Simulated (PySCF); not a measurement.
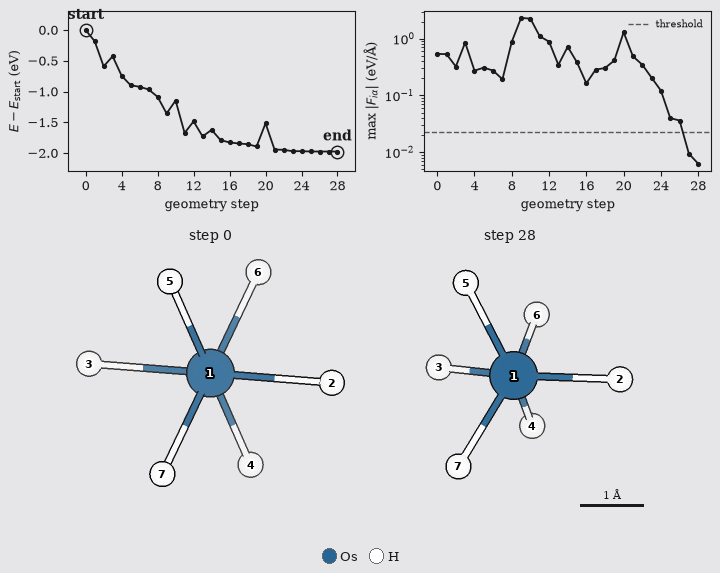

First and last geometry of a relaxation of OsH6 (charge −4), with the history of the run. A ball-and-stick model, seen from a free direction.

The start comes from GFN2-xTB.

The calculation used PBE0-D3(BJ)/def2-SVP geometry optimisation, gas phase in PySCF 2.14.0, density-fitted response routines. 

Question: What do the curves and the structures tell?

Answer: It converged. After 28 geometry steps the energy has fallen by 1.974 eV. The largest force component goes from 0.54 to 0.0063 eV/Å. The largest moves after the best rigid fit, 0.89 Å, are those of H3, H4 and H6. By element the largest moves are H 0.89 Å, Os 0.48 Å. Some distances before and after: Os1–H3 2.173 → 1.620 Å, Os1–H2 2.173 → 1.697 Å. Bond angles that change, for instance: H2–Os1–H3 179.9° → 134.1°, H2–Os1–H5 90.1° → 119.3°, H3–Os1–H4 89.8° → 66.4°.

```tsv
step	E − E(0), eV	largest force component, eV/Å
0	0.0000	0.5396
1	-0.1812	0.5336
2	-0.5905	0.3228
3	-0.4269	0.8527
4	-0.7434	0.2735
5	-0.8972	0.3089
6	-0.9224	0.2738
7	-0.9658	0.1926
8	-1.0859	0.8819
9	-1.3559	2.3255
10	-1.1458	2.2524
11	-1.6722	1.1020
12	-1.4844	0.8870
13	-1.7290	0.3456
14	-1.6223	0.7216
15	-1.7886	0.3813
16	-1.8270	0.1631
17	-1.8432	0.2853
18	-1.8552	0.3034
19	-1.8926	0.4135
20	-1.5166	1.2942
21	-1.9418	0.4880
22	-1.9465	0.3483
23	-1.9688	0.2052
24	-1.9687	0.1218
25	-1.9739	0.0399
26	-1.9740	0.0361
27	-1.9745	0.0094
28	-1.9745	0.0063
```

Limits of the set-up: the basis has no diffuse functions, which an anion needs.

The PBE0-D3(BJ)/def2-SVP geometry optimisation behind this (7 atoms in its input) took 56 s on one thread (processor not recorded).
